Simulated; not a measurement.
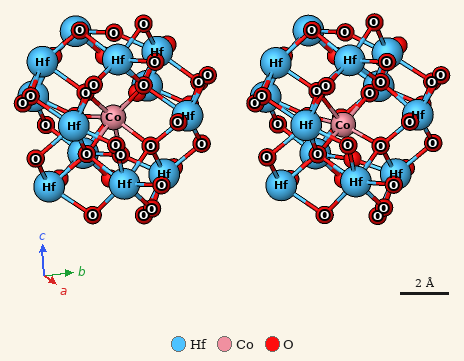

Two geometries of a defect cell of composition Hf$_{31}$CoO$_{64}$ (cell charge −2), drawn at one scale. One is the start of a relaxation, the other its converged end. A ball-and-stick model of the atoms within 5.0 Å of the atom that moves most (axes of the cell of the calculation (origin shifted)), seen slightly off an axis.

The calculation used DFT, PBEsol, PAW, plane waves. (plane-wave cutoff 420 eV; k-point mesh 1 × 1 × 1; mesh shifted by (0.25, 0.25, 0.25); collinear spin; atoms relaxed in a fixed cell; force threshold 0.03 eV/Å; at most 80 steps)

Which geometry has the lower energy?

Answer. The right one is the relaxed one. The atom that moves furthest is the Co atom (0.38 Å roughly along [−1 0 −2]). Largest moves by element: Co 0.38 Å, O 0.31 Å, Hf 0.12 Å. The cell stays as it was. Some distances before and after: Co–O 2.164 → 2.811 Å, Co–Hf 3.306 → 2.983 Å, Co–O 2.139 → 2.460 Å, Hf–O 2.272 → 2.098 Å. Among the angles between lasting bonds that change: O–Co–O 145.6° → 164.2°, O–Co–O 74.3° → 85.9°, Hf–O–Co 147.5° → 136.8°. After 7 geometry steps the energy has fallen by 2.530 eV per cell of the calculation. The largest force component goes from 2.7 to 0.023 eV/Å. Cost: 31 s on 1 × NVIDIA GB300 Max-Q with 8 threads of Arm Neoverse-V2, peak memory 2.5 GiB.

Limits of the set-up: the cell is charged, on a uniform background, and energies carry no finite-size correction.
